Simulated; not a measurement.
## Electron–phonon scattering in MoW in the B2 ordering

How good a conductor is MoW in the B2 ordering when only phonons scatter, and how much computing does the answer need?

Program: an electronic-structure code. Level of theory: DFT PBE, scalar-relativistic, plane waves, PAW, in the first sound run; inputs show where later runs differ. Results are calculated unless marked as measured.

The structure was built from a prototype and need not be the compound's stable phase.

### 1. The structure

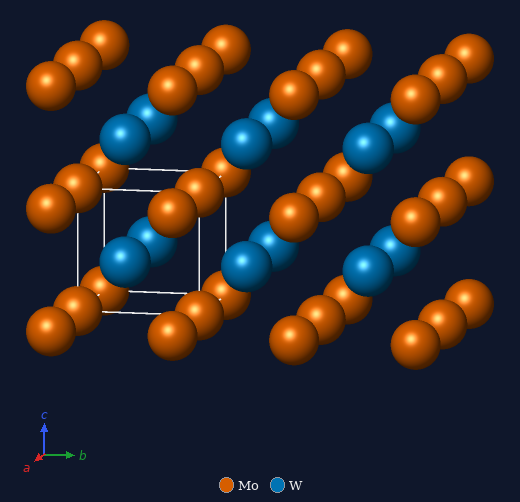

The starting structure, seen slightly off an axis (molybdenum orange, tungsten blue). 2×3×2 cells are drawn. Some periodic images of atoms are drawn too.

Coordinates:

```cif
data_structure
_symmetry_space_group_name_H-M 'P 1'
_symmetry_Int_Tables_number 1
_cell_length_a 3.1550
_cell_length_b 3.1550
_cell_length_c 3.1550
_cell_angle_alpha 90.000
_cell_angle_beta 90.000
_cell_angle_gamma 90.000
_cell_volume 31.41
loop_
_atom_site_label
_atom_site_type_symbol
_atom_site_fract_x
_atom_site_fract_y
_atom_site_fract_z
_atom_site_occupancy
Mo1 Mo 0.00000 0.00000 0.00000 1
W2 W 0.50000 0.50000 0.50000 1
```

### 2. Relaxation

Lattice constant and positions set the bands and the force constants, so the cell is relaxed first.

File input.yaml:

```yaml
crystal:
  lattice:
    - [3.15501, 0.0, 0.0]
    - [0.0, 3.15501, 0.0]
    - [0.0, 0.0, 3.15501]
  atoms:
    - { symbol: Mo, position: [0.0, 0.0, 0.0] }
    - { symbol: W, position: [0.5, 0.5, 0.5] }
kpoints:
  mp_grid: { grid: [10, 10, 10] }
hamiltonian:
  xc: pbe
scf:
  occupations: { method: gaussian, width: 0.1 }
output:
  forces: true
  stress: true
  eigenvalues: true
  write_density: true
  write_potential: true
  elf: true
  volumetric_format: npy
relax:
  adjacent_minimum: "off"
  f_tol: 0.005
  max_steps: 80
  cell: { stress_tol: 0.05 }
```

Command:

```
> dft run input.yaml --threads 4 --pin off --max-ram 8192MiB --backend cpu --events-out ev --progress --plain --runs-dir out
```

Numbers of over 12 decimals in the logs are rounded to 6 here.

Log:

```text
Engine: dft, x86_64-unknown-linux-gnu
Pseudopotentials: kind: paw
Pseudopotential: Mo, paw, valence charge 14, recommended cutoff 420 eV (normal), Mo.paw
Pseudopotential: W, paw, valence charge 14, recommended cutoff 420 eV (normal), W.paw
Functional definition: PBE
  parameter kappa = 0.804
  parameter beta = 0.066725
  exchange = pbe_x(kappa = kappa, mu = beta*pi^2/3)
  correlation = pbe_c(beta = beta)
Crystal: 2 atoms, lattice volume = 31.405 Å³
Basis set: ecut = 420 eV, 619 PW (Γ), exchange–correlation on 48×48×48 points (8 copies of the dense FFT grid, shifted against one another)
Bands: 18, of which v1, the nominal top of the filled ones, is band 14 counted from 1 (13 counted from 0)
Symmetry: 48 space group operations
Space group: Pm-3m (ITA 221), of the structure as read, at distance tolerance 3.2e-5 Å
k-points: 56 of 1000
Non-local potential: Mo, projectors of the file, l = 0: 3, l = 1: 2, l = 2: 2, l = 3: 1
Non-local potential: W, projectors of the file, l = 0: 3, l = 1: 2, l = 2: 2, l = 3: 1
PAW form: soft (Blöchl's): semilocal exchange-correlation on the pseudo side does not see the compensation charge
PAW one-centre angular grid: Mo, 590 points (default); XC on 64 Gauss nodes
PAW one-centre angular grid: W, 590 points (default); XC on 64 Gauss nodes
Initial density: superposition of atomic densities (neutral atoms: chi_scale 0, normalization atom), corrected by the library's trained network
Initial wavefunctions: pseudopotential atomic-orbital guess
Functional: x = pbe(κ = 0.804, μ = 0.219515), c = pbe(β = 0.066725)
SCF iter   1: F=—  HF=-15340.858568 eV  |F-HF|=—  |Δ(HF+E_count)|=         —  Δρ=4.78e-3  dr2=1.31e-2  ethr=1.77e-3  ⟨swp⟩=5.0  Hψ=4247  notcnv=0
preconditioner: auto → none  [metal: Δε(μ)=0.086 eV  Ē_g=5.139 eV  σ=0.100 eV  W_gap=0.42  n_scr=6 (ndim 8)  ℏωp=23.0 eV  f_vac=0.000  D(μ)=1.12/eV (n_scr^D=6)  sad-step TF]
SCF iter   2: F=—  HF=-15340.858896 eV  |F-HF|=—  |Δ(HF+E_count)|=   3.29e-4  Δρ=3.62e-3  dr2=8.02e-3  ethr=4.68e-5  ⟨swp⟩=1.3  Hψ=1488  notcnv=0
SCF iter   3: F=—  HF=-15340.858077 eV  |F-HF|=—  |Δ(HF+E_count)|=   8.19e-4  Δρ=6.04e-4  dr2=1.33e-4  ethr=2.86e-5  ⟨swp⟩=1.7  Hψ=1054  notcnv=0
SCF iter   4: F=—  HF=-15340.858068 eV  |F-HF|=—  |Δ(HF+E_count)|=   9.05e-6  Δρ=2.53e-4  dr2=2.22e-5  ethr=4.75e-7  ⟨swp⟩=2.7  Hψ=1735  notcnv=0
SCF iter   5: F=—  HF=-15340.858059 eV  |F-HF|=—  |Δ(HF+E_count)|=   8.73e-6  Δρ=4.37e-5  dr2=5.91e-7  ethr=7.92e-8  ⟨swp⟩=3.0  Hψ=1743  notcnv=0
SCF iter   6: F=-15340.858059 eV  HF=-15340.858059 eV  |F-HF|=9.82e-11  |Δ(HF+E_count)|=   1.16e-7  Δρ=5.49e-6  dr2=2.85e-9  ethr=3.57e-10  ⟨swp⟩=9.6  Hψ=6819  notcnv=0
SCF 1 converged in 6 iterations: F = -15340.858059 eV  dr2 = 2.85e-9
  greatest PAW one-centre occupation: 1.000 electrons in one spin orbital (limit 2), on the W atom at site 1 (counted from 0), in its partial waves of l = 0
relax step   1: F+E_penalty+E_count = -15340.85805900 eV  Δ(F+E_penalty+E_count) = +0.000e0 eV  max|allowed force component| = 1.814e-29 eV/Å  Δτ_max = 0.0000 Å  P = +4.787 GPa  Ω = 31.405 Å³  (6 SCF iters, dr2 threshold 1.00e-7 eV, accepted)
Crystal: 2 atoms, lattice volume = 33.235 Å³
Initial density: handed on by an earlier stage of this run
Initial wavefunctions: those handed on with the density
iter 1 solved again at ethr=6.07e-5 eV; its pass at ethr=3.10e-3 eV (dr2=1.70e-2 eV) is discarded
SCF iter   1: F=—  HF=-15340.822180 eV  |F-HF|=—  |Δ(HF+E_count)|=         —  Δρ=5.27e-3  dr2=1.70e-2  ethr=6.07e-5  ⟨swp⟩=1.0  Hψ=5636  notcnv=0
preconditioner: auto → none  [metal: Δε(μ)=0.103 eV  Ē_g=4.820 eV  σ=0.100 eV  W_gap=0.44  n_scr=6 (ndim 8)  ℏωp=22.3 eV  f_vac=0.000  D(μ)=0.93/eV (n_scr^D=6)]
SCF iter   2: F=—  HF=-15340.821086 eV  |F-HF|=—  |Δ(HF+E_count)|=   1.09e-3  Δρ=2.32e-3  dr2=2.96e-3  ethr=6.07e-5  ⟨swp⟩=1.1  Hψ=1012  notcnv=0
SCF iter   3: F=—  HF=-15340.820928 eV  |F-HF|=—  |Δ(HF+E_count)|=   1.59e-4  Δρ=2.30e-4  dr2=1.29e-5  ethr=1.06e-5  ⟨swp⟩=1.6  Hψ=1049  notcnv=0
SCF iter   4: F=—  HF=-15340.820932 eV  |F-HF|=—  |Δ(HF+E_count)|=   4.75e-6  Δρ=4.22e-5  dr2=4.87e-7  ethr=4.60e-8  ⟨swp⟩=2.1  Hψ=1366  notcnv=0
iter 5 did not close the SCF: its close was put off for the readings that it lacked (scf_convergence_deferred on its scf_iter line)
SCF iter   5: F=-15340.820932 eV  HF=-15340.820932 eV  |F-HF|=1.80e-8  |Δ(HF+E_count)|=   4.37e-9  Δρ=9.17e-6  dr2=2.32e-8  ethr=1.74e-9  ⟨swp⟩=2.0  Hψ=1512  notcnv=0
SCF iter   6: F=-15340.820932 eV  HF=-15340.820932 eV  |F-HF|=1.82e-12  |Δ(HF+E_count)|=   4.31e-9  Δρ=1.02e-6  dr2=1.23e-10  ethr=8.29e-11  ⟨swp⟩=5.2  Hψ=5580  notcnv=0
SCF 2 converged in 6 iterations: F = -15340.820932 eV  dr2 = 1.23e-10
relax step   2: F+E_penalty+E_count = -15340.82093225 eV  Δ(F+E_penalty+E_count) = +3.713e-2 eV  max|allowed force component| = 1.972e-30 eV/Å  Δτ_max = 0.0000 Å  P = -10.431 GPa  Ω = 33.235 Å³  energy of the carried Pulay correction = -6.995e-4 eV  (6 SCF iters, dr2 threshold 2.00e-7 eV, rejected (line search))
Crystal: 2 atoms, lattice volume = 31.959 Å³
iter 1 solved again at ethr=2.60e-5 eV; its pass at ethr=3.10e-3 eV (dr2=7.27e-3 eV) is discarded
SCF iter   1: F=—  HF=-15340.866044 eV  |F-HF|=—  |Δ(HF+E_count)|=         —  Δρ=3.55e-3  dr2=7.09e-3  ethr=2.60e-5  ⟨swp⟩=1.0  Hψ=5600  notcnv=0
preconditioner: auto → none  [metal: Δε(μ)=0.099 eV  Ē_g=5.038 eV  σ=0.100 eV  W_gap=0.47  n_scr=6 (ndim 8)  ℏωp=22.8 eV  f_vac=0.000  D(μ)=0.93/eV (n_scr^D=6)]
SCF iter   2: F=—  HF=-15340.865561 eV  |F-HF|=—  |Δ(HF+E_count)|=   4.83e-4  Δρ=1.56e-3  dr2=1.21e-3  ethr=2.53e-5  ⟨swp⟩=1.1  Hψ=1012  notcnv=0
SCF iter   3: F=—  HF=-15340.865489 eV  |F-HF|=—  |Δ(HF+E_count)|=   7.19e-5  Δρ=1.60e-4  dr2=6.72e-6  ethr=4.34e-6  ⟨swp⟩=1.5  Hψ=1042  notcnv=0
SCF iter   4: F=—  HF=-15340.865489 eV  |F-HF|=—  |Δ(HF+E_count)|=   1.22e-7  Δρ=2.89e-5  dr2=1.15e-7  ethr=2.40e-8  ⟨swp⟩=2.1  Hψ=1337  notcnv=0
SCF iter   5: F=—  HF=-15340.865489 eV  |F-HF|=—  |Δ(HF+E_count)|=   4.21e-7  Δρ=5.47e-6  dr2=7.35e-9  ethr=4.12e-10  ⟨swp⟩=2.1  Hψ=1567  notcnv=0
SCF iter   6: F=—  HF=-15340.865489 eV  |F-HF|=—  |Δ(HF+E_count)|=   1.24e-9  Δρ=4.53e-7  dr2=3.32e-11  ethr=2.62e-11  ⟨swp⟩=2.5  Hψ=1756  notcnv=0
SCF iter   7: F=-15340.865489 eV  HF=-15340.865489 eV  |F-HF|=3.64e-12  |Δ(HF+E_count)|=    0.00e0  Δρ=8.15e-8  dr2=9.01e-13  ethr=1.00e-12  ⟨swp⟩=5.5  Hψ=3995  notcnv=0
SCF 3 converged in 7 iterations: F = -15340.865489 eV  dr2 = 9.01e-13
relax step   3: F+E_penalty+E_count = -15340.86548880 eV  Δ(F+E_penalty+E_count) = -7.430e-3 eV  max|allowed force component| = 6.258e-29 eV/Å  Δτ_max = 0.0000 Å  P = -0.288 GPa  Ω = 31.959 Å³  energy of the carried Pulay correction = -2.158e-4 eV  (7 SCF iters, accepted)
[...]
relax step   4: F+E_penalty+E_count = -15340.86553057 eV  Δ(F+E_penalty+E_count) = -4.177e-5 eV  max|allowed force component| = 2.432e-30 eV/Å  Δτ_max = 0.0000 Å  P = -0.007 GPa  Ω = 31.927 Å³  energy of the carried Pulay correction = -2.035e-4 eV  (6 SCF iters, dr2 threshold 2.00e-7 eV, accepted)
Initial wavefunctions: pseudopotential atomic-orbital guess (no wavefunctions were taken with the density)
iter 1 solved again at ethr=2.76e-8 eV; its pass at ethr=3.10e-3 eV (dr2=7.71e-6 eV) is discarded
SCF iter   1: F=—  HF=-15340.865726 eV  |F-HF|=—  |Δ(HF+E_count)|=         —  Δρ=4.20e-5  dr2=8.13e-8  ethr=2.76e-8  ⟨swp⟩=3.2  Hψ=7252  notcnv=0
preconditioner: auto → none  [metal: Δε(μ)=0.078 eV  Ē_g=5.044 eV  σ=0.100 eV  W_gap=0.38  n_scr=6 (ndim 8)  ℏωp=22.8 eV  f_vac=0.000  D(μ)=0.98/eV (n_scr^D=6)]
SCF iter   2: F=—  HF=-15340.865724 eV  |F-HF|=—  |Δ(HF+E_count)|=   1.74e-6  Δρ=2.02e-5  dr2=1.70e-8  ethr=2.90e-10  ⟨swp⟩=2.7  Hψ=1842  notcnv=0
SCF iter   3: F=—  HF=-15340.865724 eV  |F-HF|=—  |Δ(HF+E_count)|=   9.97e-9  Δρ=1.67e-6  dr2=3.13e-10  ethr=6.05e-11  ⟨swp⟩=2.8  Hψ=1835  notcnv=0
SCF iter   4: F=—  HF=-15340.865724 eV  |F-HF|=—  |Δ(HF+E_count)|=  9.82e-11  Δρ=4.53e-7  dr2=2.40e-11  ethr=1.12e-12  ⟨swp⟩=2.0  Hψ=1736  notcnv=0
iter 5 did not close the SCF: its close was put off for the readings that it lacked (scf_convergence_deferred on its scf_iter line)
SCF iter   5: F=-15340.865724 eV  HF=-15340.865724 eV  |F-HF|=3.64e-12  |Δ(HF+E_count)|=  3.64e-12  Δρ=7.03e-8  dr2=4.61e-13  ethr=1.00e-12  ⟨swp⟩=1.0  Hψ=1008  notcnv=0
iter 6 did not close the SCF: its close was put off for the readings that it lacked (scf_convergence_deferred on its scf_iter line)
SCF iter   6: F=-15340.865724 eV  HF=-15340.865724 eV  |F-HF|=3.64e-12  |Δ(HF+E_count)|=    0.00e0  Δρ=1.02e-8  dr2=1.72e-14  ethr=1.00e-12  ⟨swp⟩=1.0  Hψ=1008  notcnv=0
iter 7 did not close the SCF: its close was put off for the readings that it lacked (scf_convergence_deferred on its scf_iter line)
SCF iter   7: F=-15340.865724 eV  HF=-15340.865724 eV  |F-HF|=1.82e-12  |Δ(HF+E_count)|=  1.82e-12  Δρ=5.84e-10  dr2=5.87e-17  ethr=1.00e-12  ⟨swp⟩=1.0  Hψ=1008  notcnv=0
iter 8 did not close the SCF: its close was put off for the readings that it lacked (scf_convergence_deferred on its scf_iter line)
SCF iter   8: F=-15340.865724 eV  HF=-15340.865724 eV  |F-HF|=7.28e-12  |Δ(HF+E_count)|=  3.64e-12  Δρ=2.26e-10  dr2=1.18e-17  ethr=1.00e-12  ⟨swp⟩=1.0  Hψ=1008  notcnv=0
SCF iter   9: F=-15340.865724 eV  HF=-15340.865724 eV  |F-HF|=5.46e-12  |Δ(HF+E_count)|=  5.46e-12  Δρ=7.49e-11  dr2=8.14e-19  ethr=1.00e-12  ⟨swp⟩=1.8  Hψ=2315  notcnv=0
SCF 5 converged in 9 iterations: F = -15340.865724 eV  dr2 = 8.14e-19
relax step   5: F+E_penalty+E_count = -15340.86572437 eV  Δ(F+E_penalty+E_count) = -1.938e-4 eV  max|allowed force component| = 1.183e-30 eV/Å  Δτ_max = 0.0000 Å  P = -0.009 GPa  Ω = 31.927 Å³  stress off target by 9.24e-3 GPa  SCF on the basis re-selected at this cell (its energy is not comparable with the rows above)  (9 SCF iters)
basis re-selected at this cell: Δ(F+E_penalty+E_count) = -1.938e-4 eV, ΔP = -0.002 GPa vs the last step (what re-selecting the basis moved, of the pressure what is left beyond the Pulay correction that the steps carried, after the strain that the cell walked since its last selection, with what the two solves' SCF thresholds leave and, on support functions, any second-order correction that the steps lacked; it is no m [...]
SCF converged after 9 iterations
Free energy (F): -15340.865724 eV
Harris-Foulkes:  -15340.865724 eV  (|F-HF|=5.46e-12)
Internal energy: -15340.860843 eV  (E = F + TS)
E sigma→0 (E₀):  -15340.863284 eV
Entropy (-TS):   -0.004882 eV (-2.441 meV/atom)
Fermi energy:    21.520973 eV
--- Per-component energies (eV) ---
  E_band       = -145.730879
  E_kinetic    = 889.712192
  E_local      = -1401.749500  (includes V_loc(G=0)·N_el)
  E_nonlocal   = 142.734286
  E_hartree    = 479.819857
  E_xc         = -450.245234
  E_vxc        = -467.572915  (∫ρ·V_xc dr)
  E_paw        = -11763.460582  (= ΣΔE_a)
  E_vpaw       = -268.494635  (= ΣTr[D̂ρ^β])
  E_aug_tail   = -0.000021  (compensation charges beyond the density's cutoff)
  E_ewald      = -3237.671841
  E_smearing   = -0.004882  (= −TS)
  E_closure    = -0.000000  (closes the sum)
  Σ components = -15340.865724   (vs F -15340.865724, Δ=0.00e0)
--- Forces (eV/Å), atoms counted from 1 ---
  atom   1  Mo     0.00000000    -0.00000000     0.00000000
  atom   2  W     -0.00000000    -0.00000000    -0.00000000
  max |Σ_I F_I| component: 3.94e-30 eV/Å
--- Stress (GPa, compression-positive) ---
       -0.009235       0.000000      -0.000000
        0.000000      -0.009235      -0.000000
       -0.000000      -0.000000      -0.009235
  P = ⅓ Tr σ = -0.0092 GPa (-0.092 kbar)
--- Band table (eV; the first three rows and the last of 56) ---
  k-point 0: bands = [... 10 lower, 15.9951, 20.2351, 20.2351, 20.2351, 23.4291, 23.4291, 25.9950, 25.9950]
  k-point 1: bands = [... 10 lower, 16.1833, 20.2170, 20.2170, 20.3373, 23.1087, 23.5406, 25.2475, 25.2475]
  k-point 2: bands = [... 10 lower, 16.6831, 20.1976, 20.1976, 20.6397, 22.2699, 23.8474, 23.9295, 23.9295]
  k-point 55: bands = [... 10 lower, 18.6917, 18.8434, 18.8434, 18.8434, 23.9111, 23.9111, 24.7575, 24.7575]
--- Relaxed structure (4 steps of the walk, 3 accepted, 1 SCFs on fresh bases) ---
  F+E_penalty+E_count = -15340.86572437 eV   max|allowed force component| = 1.183e-30 eV/Å   (the final SCF, on the basis selected at the relaxed cell)
  cell:  # Å, volume = 31.9268 Å³
    - [3.172378, 0, 0]
    - [0, 3.172378, 0.0]
    - [0, 0.0, 3.172378]
  atoms:
    - { symbol: Mo, position: [0, 0, 0] }
    - { symbol: W, position: [0.5, 0.5, 0.5] }
```

Run time: 2.7 s. Hardware: 4 threads of Intel Xeon Platinum 8375C at 2.90GHz (Ice Lake), shared host; peak memory 0.42 GiB; 8.8 s of CPU time.

The steps of the relaxation:

```
step  energy less that of the first step (eV)  largest force component (eV/Å)  pressure (GPa)  volume (Å³)
   1                                   0.0000                          0.0000            4.79        31.41
   2                                   0.0371                          0.0000          -10.43        33.23
   3                                  -0.0074                          0.0000           -0.29        31.96
   4                                  -0.0075                          0.0000           -0.01        31.93
  5*                                  -0.0077                          0.0000           -0.01        31.93
```

Relaxation steps marked * repeat the geometry before them on a plane-wave basis chosen anew for their cell, so energy and pressure can jump there. Relaxation step 2 was tried and not accepted.

Forces are held to the 48 operations that the run works with; a distortion that breaks them can't arise in this run.

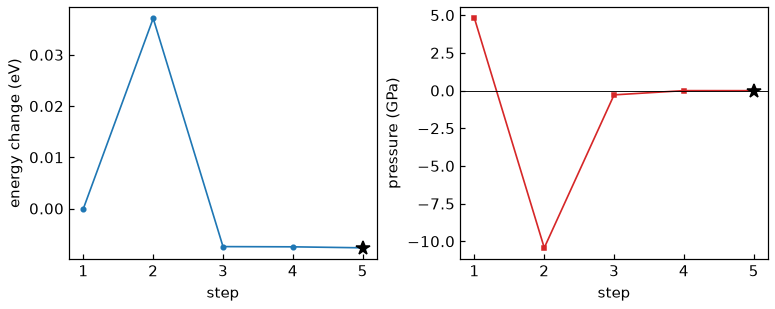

Energy and pressure along the relaxation. Stars mark steps on a basis chosen anew.

```
conventional cell, symmetrised  before  after  change
                         a (Å)   3.155  3.172  +0.6 %
                         b (Å)   3.155  3.172  +0.6 %
                         c (Å)   3.155  3.172  +0.6 %
              volume (Å³/atom)   15.70  15.96  +1.7 %
```

Final coordinates:

```
Mo W
1.0
     3.17238    0.00000    0.00000
     0.00000    3.17238    0.00000
     0.00000    0.00000    3.17238
Mo W
1 1
Direct
  0.00000 0.00000 0.00000
  0.50000 0.50000 0.50000
```

Numbers from this step:

```yaml
pressure: -0.009235 GPa
volume_per_atom: 15.96 Å³
metallic_on_mesh: yes
gap_on_the_k_mesh: 0 eV
```

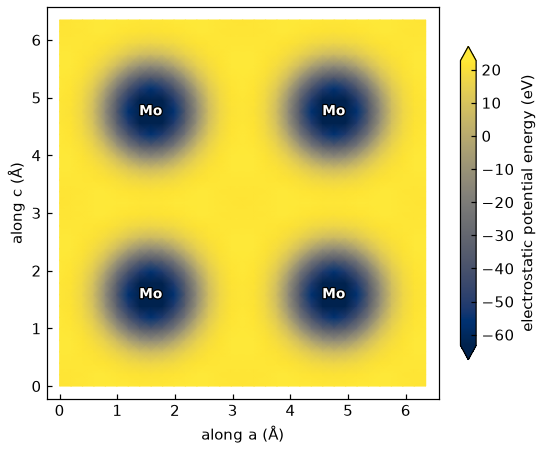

Electrostatic potential energy in the ac plane at fractional y = 0.000, with atoms of Mo within 0.2 Å of it. With pseudopotentials it is smooth inside the atoms' cores, unlike the true potential. The map starts off the cell's origin, so that atoms lie inside it.

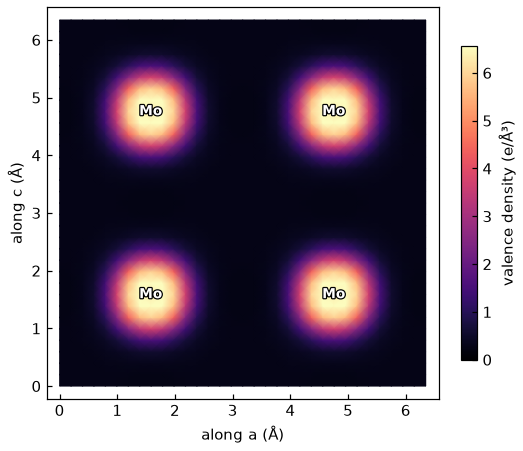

Valence density in the ac plane at fractional y = 0.000, with atoms of Mo within 0.2 Å of it. It is the smooth field of the valence electrons, not physical close to the nuclei. The map starts off the cell's origin, so that atoms lie inside it.

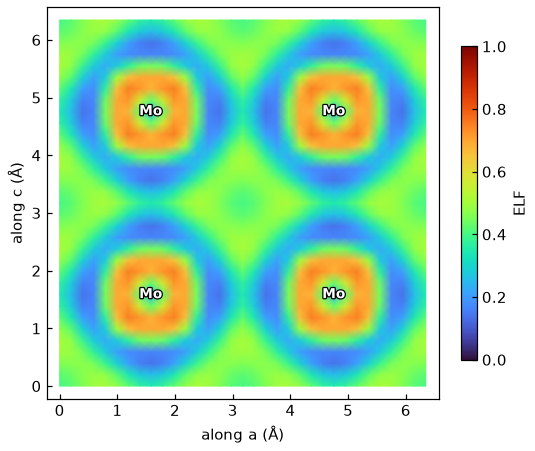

ELF in the ac plane at fractional y = 0.000, with atoms of Mo within 0.2 Å of it. It is the smooth field of the valence electrons, not physical close to the nuclei. The map starts off the cell's origin, so that atoms lie inside it.

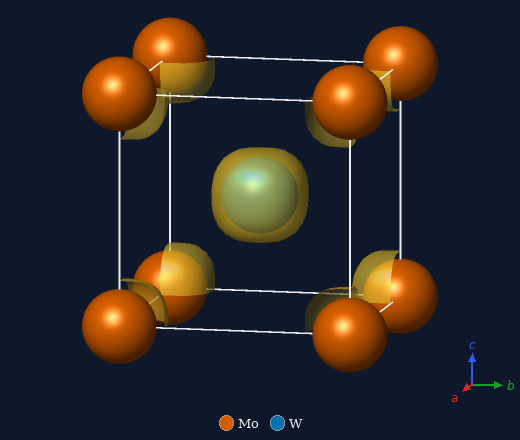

Surface of ELF = 0.67.

The largest force is now zero by symmetry and the largest stress component 0.0092 GPa, small enough for phonons.

(Part 1 of 4 ends here.)

[Logs are printed without paths, hosts, clocks, repeated set-up lines and the standing remarks that a program may print on its own settings, such as how far it seeks lower states.]

[Hosts, paths, dates, database ids (printed as entryN), source tags and the programs' standing remarks are cut or masked in the printed files.]
